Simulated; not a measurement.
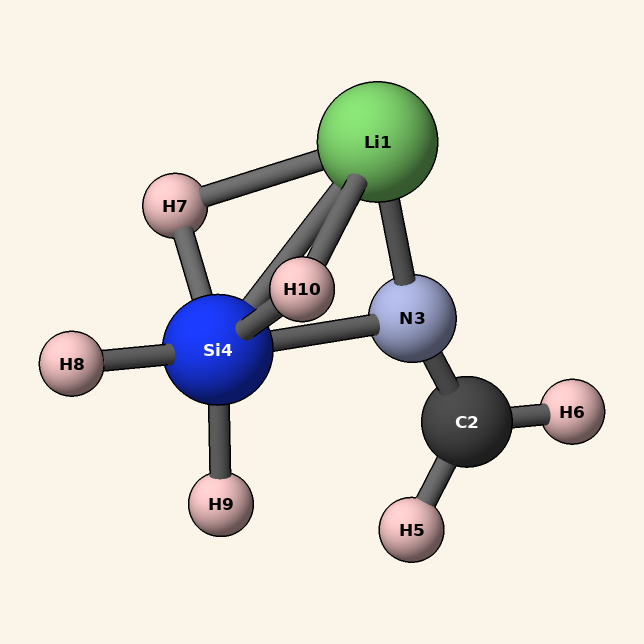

The questions are on Mulliken charges. The geometry was computed by an optimisation with PBE0-D4/def2-TZVP. No frequency run is at hand to confirm it as a minimum. Level of theory: RKS PBE0-D4/def2-TZVP.

List the Mulliken charges.

```
atom  value (e)
 Li1       0.72
  C2      −0.11
  N3      −0.46
 Si4       0.02
  H5       0.09
  H6       0.11
  H7      −0.10
  H8      −0.09
  H9      −0.08
 H10      −0.09
```

Mulliken values depend strongly on the basis set and can even reverse the polarity of a bond.

The PBE0-D4/def2-TZVP run behind this (10 atoms in its input) took 66 s of wall time on 2 threads of Arm Neoverse V2. The host was shared with other jobs. The program was a development build.
